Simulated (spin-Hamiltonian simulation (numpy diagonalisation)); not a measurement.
# Magnetic moment of V²⁺ against temperature and field

Computed from a spin Hamiltonian for V²⁺ in a powder, as isolated centres without exchange between them. Spin S = 3/2; g = 1.9606; D = 1020 MHz; E = 316 MHz. χ is taken as moment over field at 1 T.

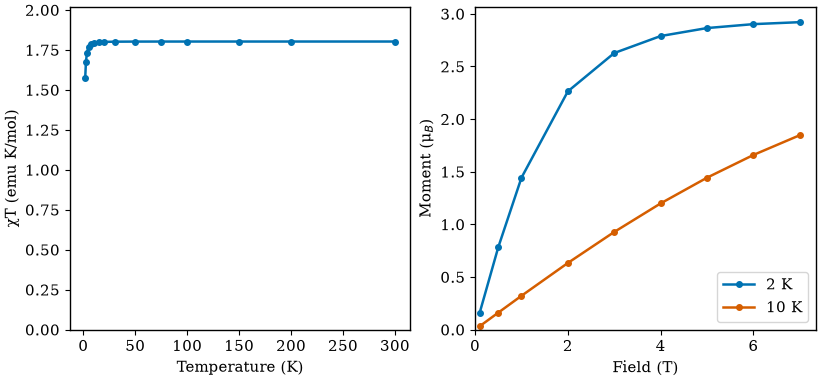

At 300 K χT is 1.803 emu K/mol, an effective moment of 3.80 μ_B. Free spins with S = 3/2 and these g values give the same: N_A μ_B² g² S(S + 1)/3k_B = 1.803. On cooling to 1.8 K it falls by 13 %. The field of 1 T used here begins to saturate the spins at such temperatures, which accounts for it. At 2 K and 7 T the moment is 2.92 μ_B, close to the saturation value g S = 2.94 μ_B.
